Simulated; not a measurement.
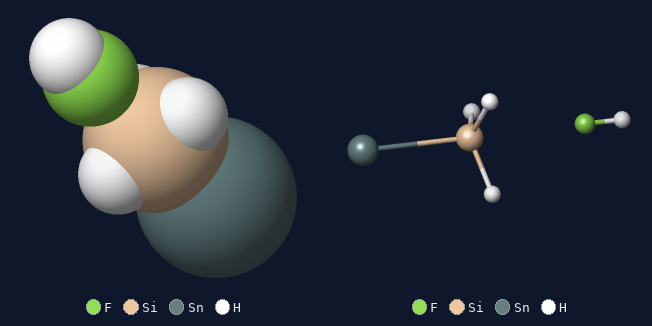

Two views of one molecule.

Charge +1, singlet. The geometry was computed by an optimisation with PBE0-D4/def2-TZVP. No frequency run is at hand to confirm it as a minimum.

Description:

It has 7 atoms: 1 fluorine, 4 hydrogen, 1 silicon and 1 tin (FH4SiSn(+)). Judged by distances it falls into 2 fragments: HF, H3SiSn. Coordination: 1 Si tetrahedral.

Timing: the PBE0-D4/def2-TZVP run behind this (7 atoms in its input) took 2.4 min of wall time on 2 threads of Intel Xeon at 2.5 GHz. The host was shared, and the program was a development build.
